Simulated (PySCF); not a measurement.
# C11H13N: NMR shifts at several levels of theory, part 2 of 2

PySCF 2.14.0. Atoms count from 0. The steps go on from the part before.

### Step 6. Shielding tensors: KT2/pcSseg-1

The job: settings as JSON, then the geometry in Å.

```
{"job": {"kind": "nmr", "xc": "KT2", "basis": "pcSseg-1", "pop": false}, "charge": 0, "multiplicity": 1}
C      4.122420    -0.703344    -0.467889
C      2.913263    -0.616183    -0.368514
C      1.509172    -0.512320    -0.250954
C      0.524093    -1.478465    -0.431897
C     -0.724776    -0.862978    -0.189571
C     -0.467802     0.463390     0.127980
N      0.880148     0.672132     0.095124
C      1.536443     1.921824     0.371570
C     -1.488617     1.488931     0.481631
C     -2.880119     0.969999     0.111382
C     -3.074028    -0.488660     0.520143
C     -2.115260    -1.416534    -0.226753
H      5.188737    -0.790843    -0.558507
H      0.713968    -2.514168    -0.705303
H      1.266182     2.295455     1.371022
H      1.268970     2.687596    -0.373786
H      2.621948     1.766172     0.337117
H     -1.289300     2.446271    -0.030205
H     -1.445636     1.712487     1.565167
H     -3.017896     1.056530    -0.980676
H     -3.649271     1.606914     0.574999
H     -2.901011    -0.583919     1.606983
H     -4.116319    -0.796393     0.341240
H     -2.451391    -1.529706    -1.274155
H     -2.142580    -2.428688     0.208671
```

Method: GIAO KT2/pcSseg-1 NMR shielding, non-relativistic, gas phase.

The program printed:

```text
coarse grid: 21072 points
cycle   1  E = -490.0865652888  dE =  1.648e+00  |g| = 6.487e-01  |ddm| = 5.021e+00
cycle   2  E = -489.9097070187  dE =  1.769e-01  |g| = 1.037e+00  |ddm| = 1.925e+00
cycle   3  E = -490.1839774386  dE = -2.743e-01  |g| = 3.021e-01  |ddm| = 1.434e+00
cycle   4  E = -490.2077634381  dE = -2.379e-02  |g| = 5.865e-02  |ddm| = 3.958e-01
cycle   5  E = -490.2085476336  dE = -7.842e-04  |g| = 2.188e-02  |ddm| = 9.045e-02
cycle   6  E = -490.2086504582  dE = -1.028e-04  |g| = 7.325e-03  |ddm| = 2.916e-02
cycle   7  E = -490.2086634173  dE = -1.296e-05  |g| = 3.039e-03  |ddm| = 1.135e-02
cycle   8  E = -490.2086657395  dE = -2.322e-06  |g| = 8.125e-04  |ddm| = 4.506e-03
final grid: 204120 points
cycle   9  E = -490.1996259346  dE = -4.354e-04  |g| = 1.740e-02  |ddm| = 2.001e-01
cycle  10  E = -490.1995308791  dE =  9.506e-05  |g| = 2.491e-02  |ddm| = 4.578e-02
cycle  11  E = -490.1996820901  dE = -1.512e-04  |g| = 9.430e-03  |ddm| = 3.447e-02
cycle  12  E = -490.1997061572  dE = -2.407e-05  |g| = 1.812e-03  |ddm| = 9.219e-03
cycle  13  E = -490.1997068559  dE = -6.987e-07  |g| = 6.891e-04  |ddm| = 2.505e-03
cycle  14  E = -490.1997069750  dE = -1.191e-07  |g| = 2.490e-04  |ddm| = 1.065e-03
cycle  15  E = -490.1997069905  dE = -1.547e-08  |g| = 8.295e-05  |ddm| = 3.634e-04
cycle  16  E = -490.1997069922  dE = -1.727e-09  |g| = 2.112e-05  |ddm| = 1.063e-04
cycle  17  E = -490.1997069923  dE = -1.139e-10  |g| = 5.511e-06  |ddm| = 2.804e-05
converged SCF energy = -490.1997069923

GIAO shielding tensors (ppm)
atom      isotropic    diamagn.    paramagn.     s11        s22        s33       span
  0 C      100.979     261.064    -160.085     32.414     78.572    191.951    159.537
  1 C      109.308     241.084    -131.776     18.696     24.180    285.049    266.353
  2 C       74.374     257.963    -183.590     24.539     79.766    118.816     94.277
  3 C       71.485     250.215    -178.730      4.069     65.112    145.274    141.205
  4 C       68.835     264.939    -196.104     11.712     43.470    151.323    139.612
  5 C       58.758     259.608    -200.850      2.618     47.009    126.645    124.027
  6 N       92.688     338.212    -245.525      3.270    110.844    163.949    160.679
  7 C      152.569     244.579     -92.010    130.543    144.424    182.740     52.196
  8 C      157.180     248.534     -91.353    151.335    158.107    162.099     10.765
  9 C      156.021     248.439     -92.418    151.494    154.787    161.783     10.290
 10 C      155.730     249.422     -93.692    152.631    155.921    158.639      6.008
 11 C      156.036     245.938     -89.902    151.941    153.797    162.370     10.429
 12 H       27.465      33.930      -6.465     23.515     24.216     34.663     11.149
 13 H       24.888      33.683      -8.795     21.987     25.969     26.707      4.720
 14 H       28.124      29.110      -0.986     23.116     26.655     34.601     11.484
 15 H       28.077      28.874      -0.797     23.355     26.106     34.769     11.414
 16 H       27.020      28.170      -1.150     20.991     28.713     31.354     10.364
 17 H       28.663      30.147      -1.485     22.953     29.035     34.000     11.047
 18 H       28.623      30.129      -1.506     23.605     27.809     34.455     10.850
 19 H       29.529      30.286      -0.757     25.389     28.078     35.120      9.731
 20 H       29.245      26.985       2.260     23.989     27.827     35.918     11.929
 21 H       29.669      30.480      -0.810     25.920     27.947     35.141      9.222
 22 H       29.343      26.531       2.812     24.199     27.653     36.179     11.980
 23 H       28.534      29.060      -0.525     23.849     27.097     34.657     10.808
 24 H       28.614      28.944      -0.330     23.117     27.923     34.802     11.685
```

Wall time 48 s (8 threads of Intel Xeon Platinum 8259CL at 2.50GHz (Skylake/Cascade Lake), shared host).

Key values: δ C5 124.5, C4 114.4, C3 111.7, C2 108.8, H13 6.29, H12 3.71 ppm.

### Step 7. Nuclear shieldings: HF/pcSseg-1

Settings changed since step 6:

```diff
@@ -1,2 +1,2 @@
-{"job": {"kind": "nmr", "xc": "KT2", "basis": "pcSseg-1", "pop": false}, "charge": 0, "multiplicity": 1}
+{"job": {"kind": "nmr", "xc": "HF", "basis": "pcSseg-1", "pop": false}, "charge": 0, "multiplicity": 1}
 C      4.122420    -0.703344    -0.467889
```

Method: GIAO HF/pcSseg-1 NMR shielding, non-relativistic, gas phase.

The program printed:

```text
final grid: 204120 points
cycle   1  E = -478.2601589541  dE =  3.698e+00  |g| = 6.380e-01  |ddm| = 4.871e+00
cycle   2  E = -478.3888141446  dE = -1.287e-01  |g| = 2.789e-01  |ddm| = 1.030e+00
cycle   3  E = -478.4054696625  dE = -1.666e-02  |g| = 1.367e-01  |ddm| = 4.440e-01
cycle   4  E = -478.4105064271  dE = -5.037e-03  |g| = 2.613e-02  |ddm| = 1.915e-01
cycle   5  E = -478.4106849567  dE = -1.785e-04  |g| = 6.943e-03  |ddm| = 3.286e-02
cycle   6  E = -478.4107044998  dE = -1.954e-05  |g| = 3.224e-03  |ddm| = 1.294e-02
cycle   7  E = -478.4107105214  dE = -6.022e-06  |g| = 1.425e-03  |ddm| = 5.701e-03
cycle   8  E = -478.4107125854  dE = -2.064e-06  |g| = 5.990e-04  |ddm| = 3.932e-03
cycle   9  E = -478.4107130771  dE = -4.917e-07  |g| = 2.281e-04  |ddm| = 2.150e-03
cycle  10  E = -478.4107131350  dE = -5.798e-08  |g| = 1.068e-04  |ddm| = 6.403e-04
cycle  11  E = -478.4107131486  dE = -1.357e-08  |g| = 5.578e-05  |ddm| = 2.790e-04
cycle  12  E = -478.4107131532  dE = -4.596e-09  |g| = 2.527e-05  |ddm| = 1.848e-04
cycle  13  E = -478.4107131541  dE = -9.254e-10  |g| = 1.257e-05  |ddm| = 8.244e-05
converged SCF energy = -478.4107131541

GIAO shielding tensors (ppm)
atom      isotropic    diamagn.    paramagn.     s11        s22        s33       span
  0 C       96.349     263.836    -167.486     26.811     69.707    192.530    165.719
  1 C      120.045     249.493    -129.448     13.810     20.495    325.830    312.020
  2 C       70.917     252.867    -181.950     -9.801     86.343    136.208    146.009
  3 C       65.259     252.951    -187.692    -22.006     60.127    157.654    179.660
  4 C       70.533     266.747    -196.213     -3.874     48.977    166.497    170.370
  5 C       51.485     259.312    -207.828    -30.546     43.344    141.657    172.203
  6 N      102.803     338.287    -235.484     -4.852    118.502    194.759    199.611
  7 C      162.168     239.838     -77.670    145.540    153.405    187.559     42.019
  8 C      169.846     239.419     -69.573    164.074    170.946    174.516     10.442
  9 C      168.023     243.167     -75.144    165.154    167.231    171.685      6.530
 10 C      167.375     243.556     -76.182    165.623    167.339    169.161      3.538
 11 C      169.658     236.816     -67.158    165.944    168.717    174.312      8.369
 12 H       27.615      32.494      -4.879     23.328     24.050     35.467     12.140
 13 H       24.936      32.709      -7.773     21.277     26.043     27.486      6.209
 14 H       28.708      29.036      -0.328     23.234     27.299     35.591     12.356
 15 H       28.675      28.901      -0.226     23.523     26.714     35.789     12.266
 16 H       27.553      28.443      -0.890     20.829     29.129     32.700     11.871
 17 H       29.419      29.676      -0.258     22.961     29.638     35.657     12.697
 18 H       29.419      29.404       0.015     23.971     28.496     35.790     11.819
 19 H       30.220      29.275       0.944     25.959     28.243     36.457     10.498
 20 H       29.950      28.069       1.881     24.131     27.994     37.725     13.594
 21 H       30.378      29.195       1.184     26.531     28.153     36.451      9.921
 22 H       30.022      27.775       2.247     24.266     27.804     37.997     13.731
 23 H       29.367      28.623       0.744     24.377     27.521     36.205     11.828
 24 H       29.406      28.811       0.595     23.267     28.330     36.621     13.354
```

It took 31 s on 8 threads of Intel Xeon Platinum 8259CL at 2.50GHz (Skylake/Cascade Lake), shared host.

This run: δ C5 139.4, C3 125.6, C4 120.3, C2 119.9, H13 6.75, H12 4.07 ppm.

### Step 8. Comparing the runs: NMR shifts

Shifts (ppm) of some atoms, chosen among heavy atoms and hydrogens apart, with basis size and wall time:

```csv
run,C5,C3,C2,C0,H13,H12,N6,functions,time
PBE0/pcSseg-1,133.7,122.1,117.0,90.7,6.49,3.54,177.6,269,58 s
PBE/pcSseg-1,130.6,119.0,114.4,88.0,6.32,3.45,181.5,269,44 s
wB97X-D/pcSseg-1,135.2,123.4,118.1,90.7,6.52,3.47,175.6,269,70 s
KT2/pcSseg-1,124.5,111.7,108.8,82.2,6.29,3.71,171.6,269,48 s
HF/pcSseg-1,139.4,125.6,119.9,94.5,6.75,4.07,162.9,269,31 s
```

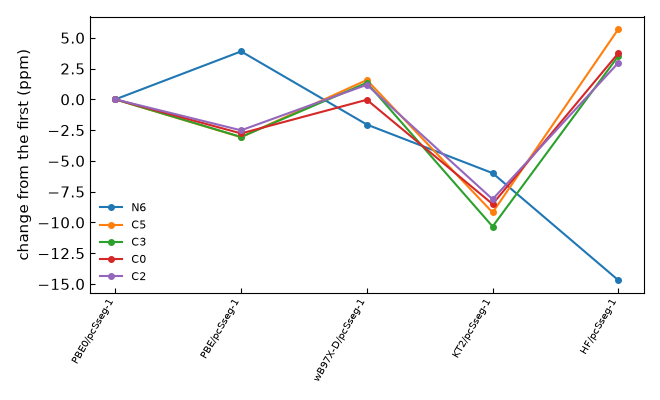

How five of the tabulated atoms move from run to run.

### Step 9. Summary of results

This closing draws on all 2 parts.

| quantity | value |
| --- | --- |
| point group | C1 |
| rotational constants (main isotopes) | 2.18, 0.63, 0.50 GHz |
| ¹³C shifts against TMS (PBE0/pcSseg-1) | 133.7, 122.5, 122.1, 117.0, 90.7, 79.3, 30.6, 25.9, 25.5, 25.4, 24.6 ppm |
| ¹H shifts against TMS (PBE0/pcSseg-1, means over atoms taken as alike) | 6.49, 3.54, 3.40, 2.47, 2.39, 1.70, 1.58 ppm |
| ¹⁵N shifts against NH3 (PBE0/pcSseg-1) | 177.6 ppm |
| range of the shift of N6 | 162.9 to 181.5 ppm |

Single values in the summary come from the first run of each kind that ended normally (PBE0/pcSseg-1), which need not be the best level. Relaxing lowered the energy by 0.075 eV in 7 steps; the close pair that moved most is C0–H12, from 1.049 to 1.074 Å. At PBE0/pcSseg-1: Shielding is most anisotropic at C1 (span 290 ppm, paramagnetic term -139 ppm). NICS(1)zz of -25 ppm above the planar ring from C2 marks a diatropic (aromatic) ring current. Across the 5 runs the shift of N6 moves most, between 162.9 (HF/pcSseg-1) and 181.5 ppm (PBE/pcSseg-1).
